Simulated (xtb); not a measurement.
Geometry relaxation, with input and output: CH$_{3}$AlOS (part 2 of 4)

The same run, continued: CH$_{3}$AlOS; GFN0-xTB (xtb 6.7.1). 

Geometry of the input (Å):
```
O  1.1374  0.1225  0.4265
C  0.9533  -1.0235  -0.1024
S  -0.5056  -1.4459  -0.7647
Al -0.5324  0.7908  0.1380
H  1.6610  -1.6233  -0.1093
H  -1.3687  0.7327  1.4204
H  -0.5344  1.7436  -1.0616
```

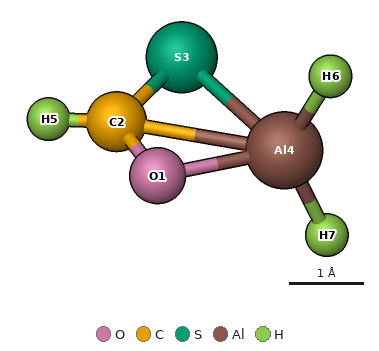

Figure 1. The structure as given in the input (ball-and-stick view, seen at a tilt; atoms are numbered from 1 in the order of the input). Sticks mark near contacts.

### Output, continued
```
........................................................................
.............................. CYCLE    8 ..............................
........................................................................
     Diagonalization            ...        0 min,  0.000 sec
 * total energy  :   -11.7020131 Eh     change       -0.8093034E-04 Eh
   gradient norm :     0.0053609 Eh/α   predicted    -0.1452990E-03 (  79.54%)
   displ. norm   :     0.0548932 α      lambda       -0.1281909E-03
   maximum displ.:     0.0468749 α      in ANC's #2, #6, #4, ...

........................................................................
.............................. CYCLE    9 ..............................
........................................................................
     Diagonalization            ...        0 min,  0.000 sec
 * total energy  :   -11.7020817 Eh     change       -0.6864306E-04 Eh
   gradient norm :     0.0015430 Eh/α   predicted    -0.6428931E-04 (  -6.34%)
   displ. norm   :     0.0156358 α      lambda       -0.7014944E-05
   maximum displ.:     0.0139179 α      in ANC's #4, #10, #8, ...

........................................................................
.............................. CYCLE   10 ..............................
........................................................................
     Diagonalization            ...        0 min,  0.000 sec
 * total energy  :   -11.7020866 Eh     change       -0.4895779E-05 Eh
   gradient norm :     0.0009159 Eh/α   predicted    -0.3508633E-05 ( -28.33%)
   displ. norm   :     0.0049141 α      lambda       -0.1647543E-05
   maximum displ.:     0.0030398 α      in ANC's #10, #1, #6, ...

........................................................................
.............................. CYCLE   11 ..............................
........................................................................
     Diagonalization            ...        0 min,  0.000 sec
 * total energy  :   -11.7020882 Eh     change       -0.1615573E-05 Eh
   gradient norm :     0.0005771 Eh/α   predicted    -0.8234743E-06 ( -49.03%)
   displ. norm   :     0.0060055 α      lambda       -0.9343227E-06
   maximum displ.:     0.0044809 α      in ANC's #1, #10, #2, ...

........................................................................
.............................. CYCLE   12 ..............................
........................................................................
     Diagonalization            ...        0 min,  0.000 sec
 * total energy  :   -11.7020887 Eh     change       -0.5009407E-06 Eh
   gradient norm :     0.0002642 Eh/α   predicted    -0.4661169E-06 (  -6.95%)
   displ. norm   :     0.0046534 α      lambda       -0.2908256E-06
   maximum displ.:     0.0043152 α      in ANC's #1, #5, #4, ...

........................................................................
.............................. CYCLE   13 ..............................
........................................................................
     Diagonalization            ...        0 min,  0.000 sec
 * total energy  :   -11.7020889 Eh     change       -0.1841195E-06 Eh
   gradient norm :     0.0001809 Eh/α   predicted    -0.1467724E-06 ( -20.28%)
   displ. norm   :     0.0014142 α      lambda       -0.7474893E-07
   maximum displ.:     0.0009511 α      in ANC's #1, #2, #9, ...

........................................................................
.............................. CYCLE   14 ..............................
........................................................................
     Diagonalization            ...        0 min,  0.000 sec
 * total energy  :   -11.7020890 Eh     change       -0.6797386E-07 Eh
   gradient norm :     0.0001074 Eh/α   predicted    -0.3700950E-07 ( -45.55%)
   displ. norm   :     0.0007293 α      lambda       -0.3202883E-07
   maximum displ.:     0.0004944 α      in ANC's #1, #13, #2, ...

........................................................................
.............................. CYCLE   15 ..............................
........................................................................
     Diagonalization            ...        0 min,  0.000 sec
 * total energy  :   -11.7020890 Eh     change       -0.3062706E-07 Eh
   gradient norm :     0.0000626 Eh/α   predicted    -0.1480181E-07 ( -51.67%)
   displ. norm   :     0.0004543 α      lambda       -0.1482633E-07
   maximum displ.:     0.0003573 α      in ANC's #13, #8, #10, ...

........................................................................
.............................. CYCLE   16 ..............................
........................................................................
     Diagonalization            ...        0 min,  0.000 sec
 * total energy  :   -11.7020890 Eh     change       -0.1463387E-07 Eh
   gradient norm :     0.0000252 Eh/α   predicted    -0.7936224E-08 ( -45.77%)
   displ. norm   :     0.0003313 α      lambda       -0.7545017E-08
   maximum displ.:     0.0002134 α      in ANC's #2, #8, #13, ...

   *** GEOMETRY OPTIMIZATION CONVERGED AFTER 16 ITERATIONS ***

------------------------------------------------------------------------
 total energy gain   :        -0.0337350 Eh      -21.1690 kcal/mol
 total RMSD          :         0.3083687 a0        0.1632 Å
 total power (kW/mol):        -5.5356978 (step)-2615.0475 (real)
------------------------------------------------------------------------

 ANCopt (total)                0 d,  0 h,  0 min,  0.034 sec
 optimizer setup                ...        0 min,  0.000 sec (  0.218%)
 model hessian                  ...        0 min,  0.000 sec (  0.624%)
 ANC generation                 ...        0 min,  0.000 sec (  0.227%)
 coordinate transformation      ...        0 min,  0.000 sec (  0.269%)
 single point calculation       ...        0 min,  0.032 sec ( 93.026%)
 optimization log               ...        0 min,  0.001 sec (  1.859%)
 hessian update                 ...        0 min,  0.000 sec (  0.278%)
 rational function              ...        0 min,  0.001 sec (  1.703%)

================
 final structure:
================
7 C
 O C S Al H
    1    1    1.15583258102100E+00    9.44773998432177E-02    4.21222771923163E-01
    2    2    1.01189127411066E+00   -1.00223638112843E+00   -7.40144423110654E-02
    3    3   -5.37099265465811E-01   -1.45913410391439E+00   -7.80517346369403E-01
    4    4   -5.52165696253861E-01    6.31319759779037E-01    6.62106872590534E-02
    5    5    1.80371979196702E+00   -1.75352891943411E+00   -1.14192433399516E-01
    6    5   -1.40750666739126E+00    9.42042867663647E-01    1.32055030110024E+00
    7    5   -6.64133017987767E-01    1.84389737719103E+00   -8.92303538202486E-01

 Bond Distances (Angstroems)
 ---------------------------
O1-C2=1.2119         O1-Al4=1.8252        C2-O1=1.2119         C2-S3=1.7627         C2-Al4=2.2659        C2-H5=1.0923
S3-C2=1.7627         S3-Al4=2.2555        Al4-O1=1.8252        Al4-C2=2.2659        Al4-S3=2.2555        Al4-H6=1.5497
Al4-H7=1.5497        H5-C2=1.0923         H6-Al4=1.5497        H7-Al4=1.5497
 C  H  Rav=1.0923 sigma=0.0000  Rmin=1.0923  Rmax=1.0923     1
 O  C  Rav=1.2119 sigma=0.0000  Rmin=1.2119  Rmax=1.2119     1
 Al H  Rav=1.5497 sigma=0.0000  Rmin=1.5497  Rmax=1.5497     2
 Al C  Rav=2.2659 sigma=0.0000  Rmin=2.2659  Rmax=2.2659     1
 Al O  Rav=1.8252 sigma=0.0000  Rmin=1.8252  Rmax=1.8252     1
 S  C  Rav=1.7627 sigma=0.0000  Rmin=1.7627  Rmax=1.7627     1
 S  Al Rav=2.2555 sigma=0.0000  Rmin=2.2555  Rmax=2.2555     1

 selected bond angles (degree)
 --------------------
Al4-O1-C2= 94.33               S3-C2-O1=120.18                Al4-C2-O1= 53.44               Al4-C2-S3= 66.74
H5-C2-O1=123.46                H5-C2-S3=116.36                H5-C2-Al4=176.90               Al4-S3-C2= 67.37
C2-Al4-O1= 32.23               S3-Al4-O1= 78.12               S3-Al4-C2= 45.89               H6-Al4-O1=114.71
H6-Al4-C2=125.14               H6-Al4-S3=119.56               H7-Al4-O1=114.71               H7-Al4-C2=125.15
H7-Al4-S3=119.57               H7-Al4-H6=107.69

 selected dihedral angles (degree)
 ---------------------------------
S3-C2-O1-Al4=  0.00           H5-C2-O1-Al4=180.00           Al4-S3-C2-O1=  0.00           Al4-S3-C2-H5=180.00
S3-Al4-O1-C2=  0.00           H6-Al4-O1-C2=117.27           H7-Al4-O1-C2=242.72           O1-Al4-C2-S3=180.00
O1-Al4-C2-H5=359.96           S3-Al4-C2-O1=180.00           S3-Al4-C2-H5=179.97           H6-Al4-C2-O1=279.09
H6-Al4-C2-S3= 99.09           H6-Al4-C2-H5=279.05           H7-Al4-C2-O1= 80.91           H7-Al4-C2-S3=260.90
H7-Al4-C2-H5= 80.87           O1-Al4-S3-C2=  0.00           H6-Al4-S3-C2=248.17           H7-Al4-S3-C2=111.83
           -------------------------------------------------
          |                Final Singlepoint                |
           -------------------------------------------------

          ...................................................
          :                      SETUP                      :
          :.................................................:
          :  # basis functions                  34          :
          :  # atomic orbitals                  32          :
          :  # shells                           16          :
          :  # electrons                        22          :
          :  electronic temp.          300.0000000     K    :
          :  accuracy                    1.0000000          :
          :  -> integral cutoff          0.2500000E+02      :
          :  -> integral neglect         0.1000000E-07      :
          ...................................................
  Checking positiv definite overlap ...  done.

         #    Occupation            Energy/Eh            Energy/eV
      -------------------------------------------------------------
         1        2.0000           -0.7537554             -20.5107
       ...           ...                  ...                  ...
         5        2.0000           -0.5223807             -14.2147
         6        2.0000           -0.5219176             -14.2021
         7        2.0000           -0.5094311             -13.8623
         8        2.0000           -0.4888161             -13.3014
         9        2.0000           -0.4301630             -11.7053
        10        2.0000           -0.4178547             -11.3704
        11        2.0000           -0.4086300             -11.1194 (HOMO)
        12                         -0.2760782              -7.5125 (LUMO)
        13                         -0.1978794              -5.3846
        14                         -0.1595950              -4.3428
        15                         -0.1524038              -4.1471
        16                         -0.1285264              -3.4974
       ...                                ...                  ...
        32                          2.1459420              58.3941
      -------------------------------------------------------------
                  HL-Gap            0.1325518 Eh            3.6069 eV
             Fermi-level            0.0000000 Eh            0.0000 eV

 EHT (total)                   0 d,  0 h,  0 min,  0.002 sec
 EHT setup                      ...        0 min,  0.000 sec (  1.477%)
 Coordination number            ...        0 min,  0.000 sec (  0.498%)
 EEQ model density              ...        0 min,  0.000 sec (  0.944%)
 D4 Dispersion                  ...        0 min,  0.000 sec (  2.522%)
 Integral evaluation            ...        0 min,  0.001 sec ( 31.904%)
 Cholesky factorization         ...        0 min,  0.000 sec (  0.631%)
 Zeroth order Hamiltonian       ...        0 min,  0.000 sec (  8.913%)
 Gradient calculation           ...        0 min,  0.001 sec ( 48.698%)

         :::::::::::::::::::::::::::::::::::::::::::::::::::::
         ::                     SUMMARY                     ::
         :::::::::::::::::::::::::::::::::::::::::::::::::::::
         :: total energy             -11.702089029922 Eh    ::
         :: gradient norm              0.000025257872 Eh/a0 ::
         :: HOMO-LUMO gap              3.606917011560 eV    ::
         ::.................................................::
         :: HOMO orbital eigv.       -11.119387351676 eV    ::
         :: LUMO orbital eigv.        -7.512470340117 eV    ::
         ::.................................................::
         :: H0 energy                -11.733141099586 Eh    ::
         :: repulsion energy           0.081726652349 Eh    ::
         :: electrostat energy        -0.043997996583 Eh    ::
         :: -> Gsolv                   0.000000000000 Eh    ::
         ::    -> Gsasa                0.000000000000 Eh    ::
         ::    -> Gshift               0.000000000000 Eh    ::
         :: dispersion energy         -0.001601454394 Eh    ::
         :: short-range corr.         -0.005075131708 Eh    ::
         :: add. restraining           0.000000000000 Eh    ::
         :: total charge              -0.000000000000 e     ::
         ::.................................................::
         :: atomisation energy         1.500797990084 Eh    ::
         :::::::::::::::::::::::::::::::::::::::::::::::::::::

           -------------------------------------------------
          |                Numerical Hessian                |
           -------------------------------------------------
step length          :   0.00500
SCC accuracy         :   0.30000
Hessian scale factor :   1.00000
frozen atoms in %    :   0.00000    0
RMS gradient         :   0.00003
estimated CPU  time      0.00 min

writing file <hessian>.

 projected vibrational frequencies (cm⁻¹)
eigval :       -0.00    -0.00     0.00     0.00     0.00     0.00
eigval :      189.93   285.40   324.22   379.52   391.03   445.38
eigval :      545.60   606.41   710.47   833.74  1191.17  1248.46
eigval :     1655.78  1702.85  3006.71
           -------------------------------------------------
          |                Property Printout                |
           -------------------------------------------------

    * Orbital Energies and Occupations
```

Timing: the xtb run behind this (7 atoms in its input) took 0.17 s on one thread of AMD EPYC 7R43 (Zen 3). The command was `xtb --gfn 0 --ohess extreme --chrg 0 --input detailed.inp -v --molden -- geo.gen > xtb.out`. The host was shared with other jobs, which can slow a run.
